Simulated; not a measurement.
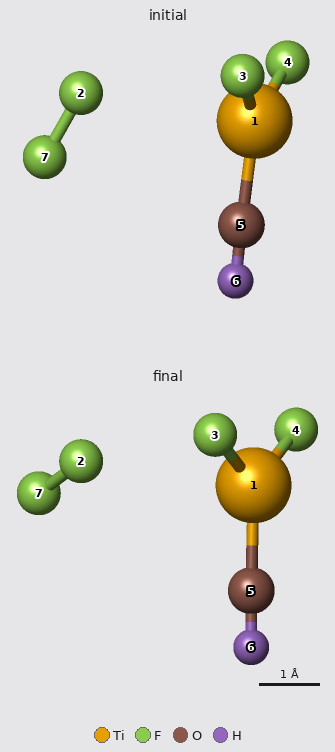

The structure of TiHOF$_{4}$ (multiplicity 2) before (top) and after (bottom) a relaxation, at one scale.

Style: ball-and-stick. Shown at a tilt.

The run was meant to prepare an end point of a later path (reaction) calculation, from a guessed geometry; whether the relaxed structure still is that end point isn't judged here.

Method: UKS BHLYP/def2-SVP. Settings: collinear spin; force threshold 0.03 eV/Å; at most 50 steps.

Question: Describe what moved and what it gained.

Answer: The largest moves after the best rigid fit, 0.53 Å, are those of F2 and F3. Largest moves by element: F 0.53 Å, H 0.29 Å, O 0.18 Å, Ti 0.12 Å. Near-neighbour distances that change, for instance: Ti1–F2 3.029 → 2.919 Å, F2–F7 1.285 → 1.364 Å. The energy falls by 16.7 kJ/mol in 16 accepted moves (21 points after the start). Largest force component: 3 eV/Å at the start, 0.018 eV/Å at the end. The line search rejected the trial steps at points 7, 11, 14, 17, 20 of the run, counted from 0. The forces were under the threshold at step 6 (counted from 0), but the run went on from there.

Limits of the set-up: the start holds two separate molecules, 3.0 Å apart at their closest, whose relative position is a soft coordinate and is computed without a dispersion correction.

Cost: a run of the BHLYP/def2-SVP relaxation behind this (7 atoms in its input) needed 3.6 min (wall time) on 4 threads of Arm Neoverse V2, with a peak memory of 0.41 GiB. Launch command: `dft run input.yaml --threads 4 --pin off --max-ram 5120MiB --backend cpu --events-out ev --progress --plain --runs-dir out`. The host was shared, so the time is rough. The program was a development build.
